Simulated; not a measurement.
# Electron bands of Y₂CF₂

A single layer of Y₂CF₂ with a hexagonal cell, 5.1 Å from its lowest to its highest nuclei, with a = 3.555 Å in the plane. The plot shows bands calculated with the PBE functional (a plane-wave cutoff of 420 eV and 6 × 6 × 1 k-points). Dots are the computed points. Zero is the top of the valence band.

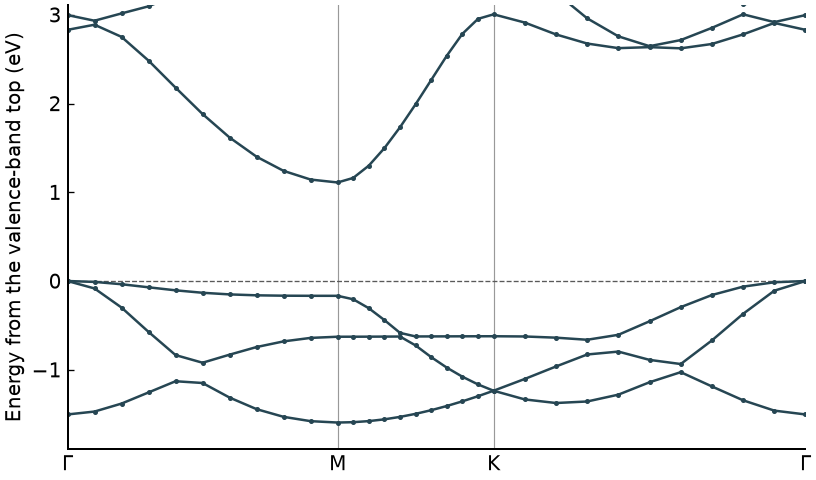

Along this path the valence-band top lies at Γ and the conduction-band bottom at M. That makes an indirect gap of 1.11 eV. Vertical transitions start at 1.28 eV, at M. The top valence bands (3 of them) reach down to −1.6 eV. Gaps from PBE tend to fall short of measured ones, often by a third or more.

Cost of the run (SCF and bands, PBE, Y2CF2, 5 atoms, k-mesh 6×6×1, cutoff 420 eV): 3.5 s of wall time on 4 threads of Arm Neoverse V1, shared host.
